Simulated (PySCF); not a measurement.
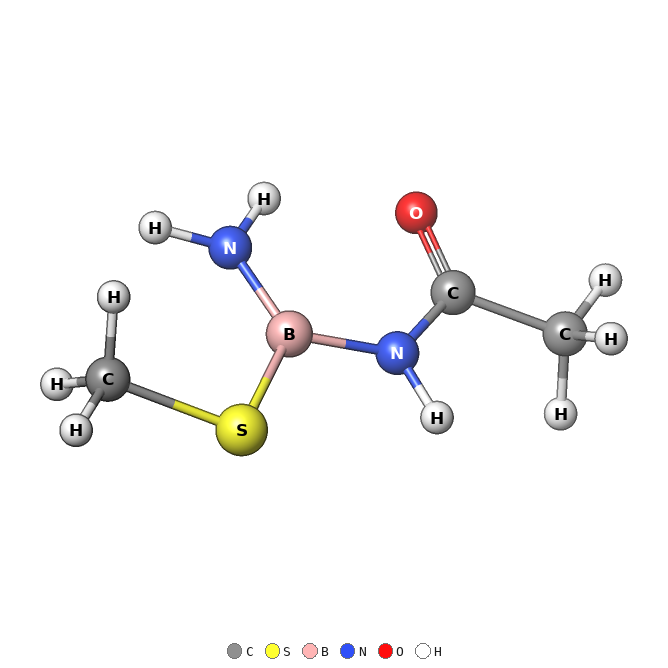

Computed geometry: GFN2-xTB optimisation. No frequency run is at hand to confirm it as a minimum. Properties computed with PBE0/def2-SVPD, gas phase (PySCF 2.14.0). Excitations: vertical, linear response.

Predict the main results.

The species is C₃H₉BN₂OS (`CSB(N)NC(C)=O`).
- dipole moment: 1.43 D
- HOMO energy (Kohn–Sham orbital): −6.81 eV
- LUMO energy (Kohn–Sham orbital): −0.05 eV
- HOMO–LUMO gap: 6.76 eV
- mean static polarisability: 92.0 bohr³
- lowest vertical singlet excitation: 5.45 eV
- its oscillator strength: 0.001
- brightest of the 8 lowest singlets: 5.91 eV
- its oscillator strength: 0.15

The geometry is semi-empirical. Around B such bond lengths and angles can be off by a tenth of an ångström or more and by several degrees, and values that hang on the shape move with them.

Cost: the TDDFT PBE0/def2-SVPD run behind this (17 atoms in its input) took 76 s of wall time on one thread (processor not recorded).
